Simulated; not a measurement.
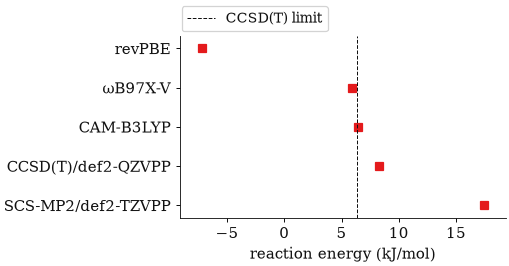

Electronic reaction energy of CH₃F (CF) + Cl ([Cl]) [doublet] → CH₂F ([CH2]F) [doublet] + HCl (Cl) (SMILES in brackets) at several levels (functionals in def2-TZVPP unless a basis is named), isolated molecules at PBE0-D4 triple-zeta geometries, minima by their frequencies, no zero-point or thermal terms. The line is frozen-core CCSD(T) at the basis limit (scheme: direct). No dispersion term is added to revPBE and CAM-B3LYP. The distance of CCSD(T)/def2-QZVPP and SCS-MP2/def2-TZVPP to the limit includes basis error. The limit lies 5.2 kJ/mol from CCSD(T)/def2-TZVPP, so the line itself is uncertain by a part of that.

Q: What range do the values span, the line included?

A: From −7.2 kJ/mol (revPBE) to 17.4 kJ/mol (SCS-MP2/def2-TZVPP).

Q: Give the values.

A:
```tsv
level	kJ/mol	less CCSD(T) limit
revPBE	−7.2	−13.5
ωB97X-V	5.9	−0.5
CAM-B3LYP	6.4	0.1
CCSD(T)/def2-QZVPP	8.3	1.9
SCS-MP2/def2-TZVPP	17.4	11.0
CCSD(T) limit	6.4	0.0
```
